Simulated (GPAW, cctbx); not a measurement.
# Spherical atoms fitted to a bonded crystal: Ca₃GeO

Ca₃GeO (space group Pm3̄m, No. 221), with a = 4.746 Å. X-ray intensities were simulated from a density by PBE in GPAW (a 550 eV cutoff and 5 × 5 × 5 k-points), with known thermal motion and noise (60,000 counts for the strongest reflection, and 1 % on top), and then refined in cctbx with spherical atoms, as is usual. The goodness of fit tells how far the misfit exceeds the noise, for three ranges of the data; d is the spacing of the reflecting planes.

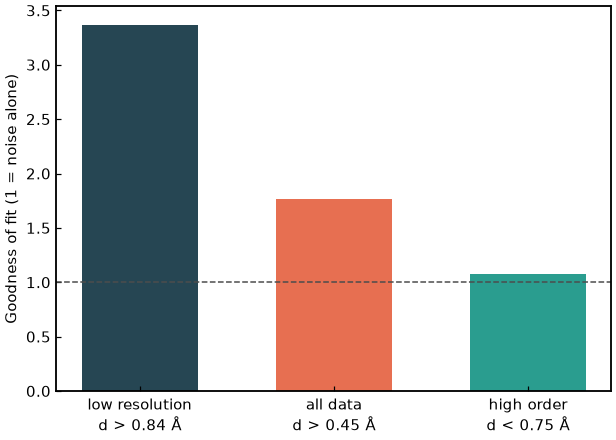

With the low-resolution data alone the goodness of fit is 3.4, with the high-order data 1.1. The shared and shifted outer electrons show at low angles; at high angles the cores do nearly all of the scattering, and they stay spherical. In all three fits the displacement parameters stay within 5 % or three standard uncertainties of the true ones.

The structure is taken as given: this run doesn't tell whether it is the form that the compound takes at room conditions.

Measured cost of the runs behind these results (Ca3GeO), on shared hosts:

| program | run | level | atoms | k-mesh | cutoff | hardware | runs | wall time |
| --- | --- | --- | --- | --- | --- | --- | --- | --- |
| GPAW | SCF and density | PBE | 5 | 5×5×5 | 550 eV | 4 MPI ranks of Arm Neoverse V1 | 1 | 9.6 s |
| cctbx | simulated reflections | – | – | – | – | 1 thread of Arm Neoverse V1 | 1 | 0.29 s |
| cctbx | refinement | – | – | – | – | 1 thread of Arm Neoverse V1 | 3 | 0.34 to 0.37 s each |

Each time is that of one step. Some steps read the files of earlier runs, which need not all be listed here.
